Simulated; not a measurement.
Input

```
crystal:
  periodic: [false, false, false]
  atoms:
    - {symbol: B, position_ang: [-0.464422, -0.939676, -0.007891]}
    - {symbol: C, position_ang: [1.102258, 0.013334, 0.021169]}
    - {symbol: C, position_ang: [-1.618623, 0.002219, -0.033074]}
    - {symbol: C, position_ang: [-0.658673, 0.883901, -0.017623]}
    - {symbol: C, position_ang: [0.984614, -1.284850, 0.024002]}
    - {symbol: C, position_ang: [0.654846, 1.325083, 0.013407]}
basis:
  gaussian: {orbitals: def2-TZVP, initial_orbitals: start.molden}
magnetization: {spin_polarized: true, initial_magnetization: 1}
hamiltonian: {xc: pbe0, dispersion: d4}
scf: {omitted_lower_state_checks: [starts]}
output: {orbitals: {seedname: orbitals}}
```

Launched as:

```sh
dft run in.yaml --threads 4 --pin off --events-out ev --progress --plain --max-ram 4787MiB
```

Geometry: PBE-D4/def2-SVP.

Level of theory: UKS PBE0-D4/def2-TZVP.

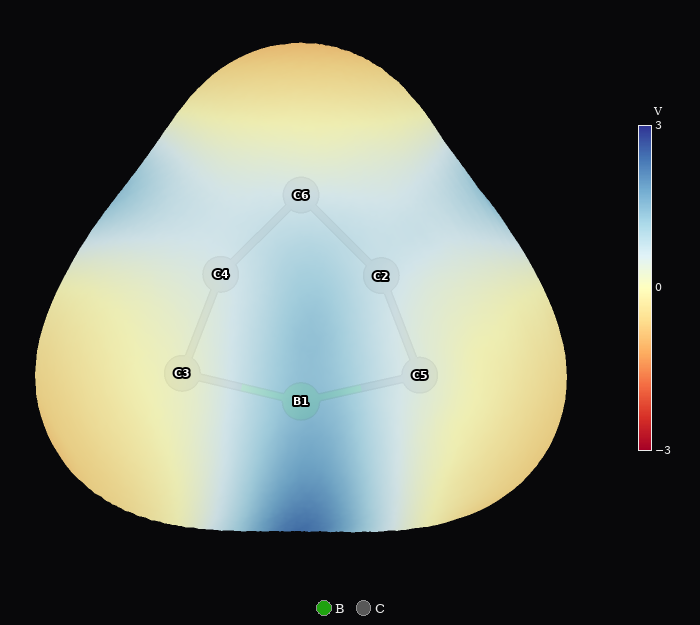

C5B (doublet). The molecular electrostatic potential painted on the density surface at 0.002 e/bohr³, seen across its widest extent; the colour scale runs from red (negative) to blue (positive).

Q: Describe the electrostatic potential map.

A: The most negative region (about −0.9 V) lies over C6, the most positive (about +2.3 V) over B1.

The PBE0-D4/def2-TZVP single point behind this (6 atoms in its input) took 2.2 s (wall time) on 4 threads of Intel Xeon Platinum 8488C. The host was shared, and the program was a development build.
